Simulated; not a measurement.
# Work function of 2H-TaSSe bilayer

2H-TaSSe bilayer between vacuum on both sides (PBE-D3(BJ), 18 × 18 k-points in the plane). The curve is the electrostatic potential energy of an electron, averaged over planes parallel to the surface; zero is the Fermi level.

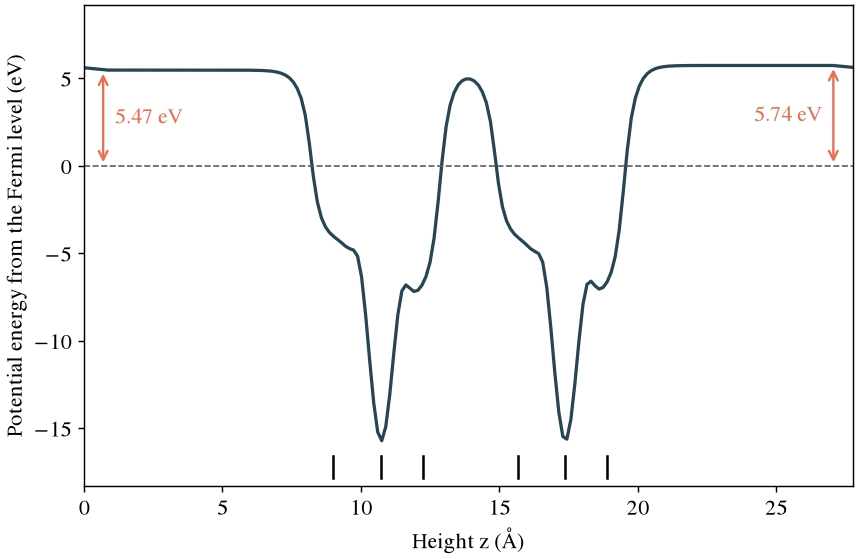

Away from the layers the potential is flat, and its height above the Fermi level is the work function: 5.74 eV on the upper face and 5.47 eV on the lower one. The difference of 0.27 eV is the step that the slab's dipole makes between its two sides. The ticks at the foot mark the six atomic layers, 9.9 Å from the first to the last. Near the atoms the curve depends on how their cores are smoothed; only its flat parts count here. The sheet is a model: the run doesn't tell whether it can be made.

Values given without a source come from calculations.

Cost of the run (SCF, bands and DOS, PBE-D3(BJ), TaSeS, 6 atoms, k-mesh 18×18×1, cutoff 420 eV): 39 s of wall time on 4 threads of Intel Xeon Platinum 8259CL at 2.50GHz (Skylake/Cascade Lake), shared host.
